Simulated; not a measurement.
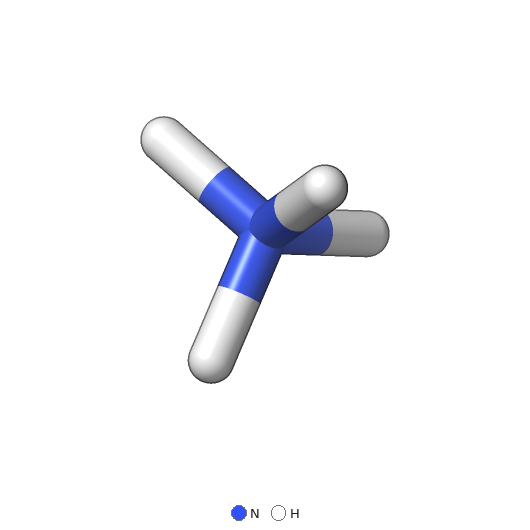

The structure as it stands in the input.

Input:

```yaml
crystal:
  periodic: [false, false, false]
  atoms:
    - {symbol: N, position_ang: [0.000080, 0.000050, -0.000010]}
    - {symbol: H, position_ang: [0.455870, -0.450720, 0.805650]}
    - {symbol: H, position_ang: [-0.977900, 0.217540, 0.236550]}
    - {symbol: H, position_ang: [0.024080, -0.637350, -0.808220]}
    - {symbol: H, position_ang: [0.497880, 0.870480, -0.233970]}
basis:
  gaussian: {orbitals: def2-SVP}
total_charge: 1
hamiltonian: {xc: pbe, dispersion: d4}
md: {n_steps: 80, timestep: 0.75, temperature: 200, ensemble: nve, seed: 813, initial_velocities: maxwell_boltzmann}
```

It was started with:

```sh
dft run in.yaml --threads 2 --pin off --events-out ev --progress --plain --max-ram 3481MiB
```

Output (its end):

```
mean field -1545.00514619 eV, -56.7778918805 hartree, gradient 1.7e-5 eV, S^2 0.000000; 1 other end points of the search recorded, 0 dependent functions left out
the calculation of the forces begins
reference -1545.00516606 eV, -56.7778926105 hartree; 5, 5 occupied and 29, 29 virtual orbitals, 404 factors
md step    80: t =    60.00 fs  T =   129.8 K  F+E_penalty+E_count = -1545.01582999 eV  E_kin = 0.050325 eV  conserved = -1544.96550543 eV  (21 SCF iters)
Total energy: -1545.01584985 eV, -56.7782852328 hartree
Atom 0 at    -0.001540    -0.002176     0.001134 Å, force     1.190628     1.090134    -0.668911 eV/Å
Atom 1 at     0.456376    -0.443765     0.802002 Å, force     0.255333    -0.296442     0.525572 eV/Å
Atom 2 at    -0.964453     0.214984     0.223533 Å, force    -1.087084     0.244466     0.321889 eV/Å
Atom 3 at     0.019331    -0.640638    -0.805523 Å, force     0.081155    -0.214867    -0.330161 eV/Å
Atom 4 at     0.511189     0.900296    -0.235904 Å, force    -0.440033    -0.823291     0.151610 eV/Å
Dipole moment:     0.009275     0.011268    -0.005862 e Å
```

Self-consistency was reached.

Cost: the run behind this (5 atoms in its input) took 14 s of wall time on 2 threads of Arm Neoverse V2. The host was shared, so the time is rough. The program was a development build.
